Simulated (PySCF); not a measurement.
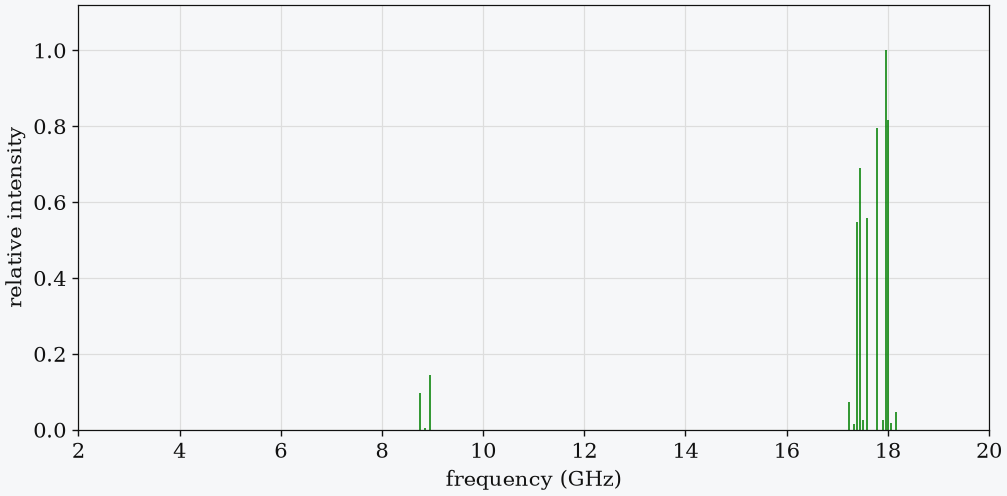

Simulated rotational absorption lines between 2 and 20 GHz at 10 K: rigid rotor with the equilibrium constants and dipole of one optimised conformer (PBE0-D3(BJ)/def2-SVP, PySCF 2.14.0), commonest isotopes; no centrifugal distortion, hyperfine structure, internal rotation or nuclear-spin weights; lines within 1 MHz of each other are summed.

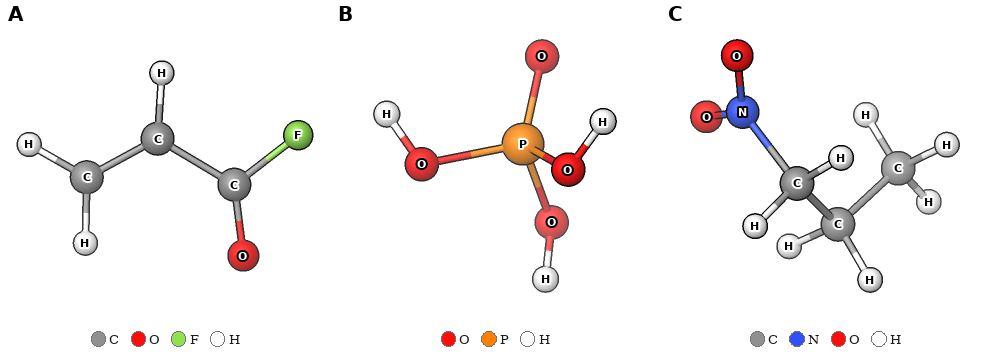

Which molecule gives this spectrum? The candidates are drawn in the second picture.

Structure B, PH₃O₄, SMILES O=P(O)(O)O. Rotational constants A, B, C = 4.529, 4.421, 4.323 GHz, |μa|, |μb|, |μc| = 1.50, 0.32, 1.77 D.

Known limits of this run: coarse grid, loose stop and no frequency check, small forces are noise and the end may be a saddle.

Timing: 3 timed runs behind this (PBE0-D3(BJ)/def2-SVP geometry optimisation; inputs of 8 to 13 atoms) took 12 to 71 s of wall time each, on one thread of AMD EPYC 7B13 or Arm Neoverse V1. The hosts were shared, so the times are rough.
